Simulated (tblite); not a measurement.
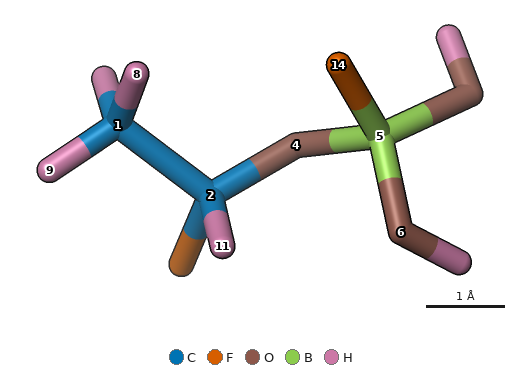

Fig. 1: The input geometry (stick view, seen on its broad side; atoms are numbered from 1 in the order of the input). Bond lengths as drawn: B–F 1.44 Å, B–O 1.44 to 1.54 Å, C–C 1.53 Å, C–F 1.43 Å, C–H 1.09 to 1.10 Å, C–O 1.33 Å and H–O 0.95 Å.

**C$_{2}$H$_{6}$BF$_{2}$O$_{3}$ (charge −1): frequency calculation**

C$_{2}$H$_{6}$BF$_{2}$O$_{3}$, charge −1, computed with GFN2-xTB harmonic vibrations, gas phase (tblite 0.8.0).

What the program printed
```
mode    cm-1     km/mol
  1      29.5      6.48
  2      52.1      2.82
  3     146.8     21.20
  4     153.0     50.14
  5     203.8     20.12
  6     214.7     41.58
  7     283.3      5.67
  8     305.2     25.44
  9     351.5     27.16
 10     376.6     13.10
 11     425.7      4.58
 12     461.4      2.77
 13     484.4     34.21
 14     549.7     76.25
 15     685.8     26.53
 16     741.8    598.72
 17     785.7     57.64
 18     835.4    251.57
 19     933.7     56.51
 20     945.0    315.78
 21    1041.7     53.75
 22    1084.4    128.38
 23    1098.0    201.35
 24    1107.7    373.24
 25    1226.4    264.29
 26    1297.8     51.48
 27    1330.1     26.40
 28    1361.3     16.73
 29    1471.8      0.18
 30    1482.5      1.68
 31    2821.3     82.09
 32    3010.0     60.75
 33    3030.9     41.48
 34    3059.6     15.13
 35    3687.8      0.36
 36    3693.6      2.50
ZPE 243.859  H(298)-E 272.743  G(298)-E 153.345 kJ/mol  S 400.46 J/(mol K)
```

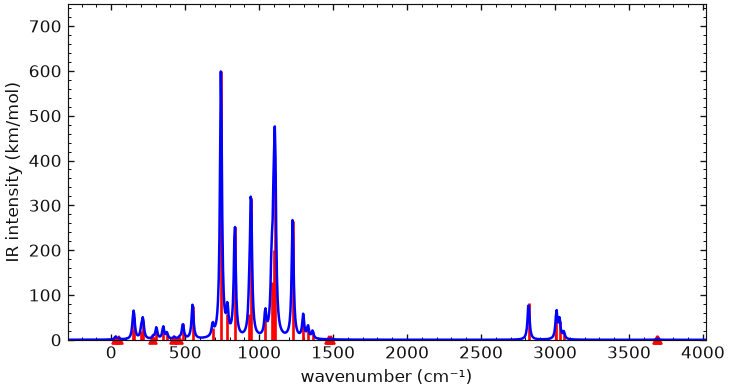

Fig. 2: Harmonic infrared spectrum, unscaled: sticks (degenerate modes added up, dark ones marked on the axis) with a Lorentzian envelope of 16 cm⁻¹ full width, scaled to the tallest stick. 36 modes from 30 to 3694 cm⁻¹, none imaginary. The strongest line is at 742 cm⁻¹ (599 km/mol).

This output came from the following input.

Input
```
{"job": {"kind": "ir", "xc": "GFN2-xTB", "basis": "xTB"}, "charge": -1, "multiplicity": 1}
C     -1.929791     0.145415    -0.188743
C     -0.685400    -0.231460     0.618446
F     -1.081059    -1.305724     1.474701
O      0.348194    -0.628202    -0.125750
B      1.505558     0.373715    -0.259639
O      1.905075     0.931212     1.003465
O      2.584418    -0.310380    -0.923551
H     -1.668079     0.997470    -0.808090
H     -2.751516     0.399629     0.477954
H     -2.212182    -0.691640    -0.823138
H     -0.421656     0.577219     1.322915
H      2.648655     0.418925     1.313515
H      2.213718    -0.777850    -1.668895
F      0.980318     1.430221    -1.079121
```

The first line tells a small driver script what to run in tblite; the rest is the geometry in Å.

Run as:
```bash
OMP_NUM_THREADS=1 python <driver script> task.json out
```

Key numbers

- outcome: converged
- total energy: −833.5212 eV
- zero-point energy: 58.2840 kcal/mol
- hardware: 1 CPU thread, shared host
- peak memory: 0.38 GiB

The GFN2-xTB harmonic vibrations run behind this (14 atoms in its input) took 0.39 s of wall time on one thread of Arm Neoverse V1. The machine was shared, so the time is rough.
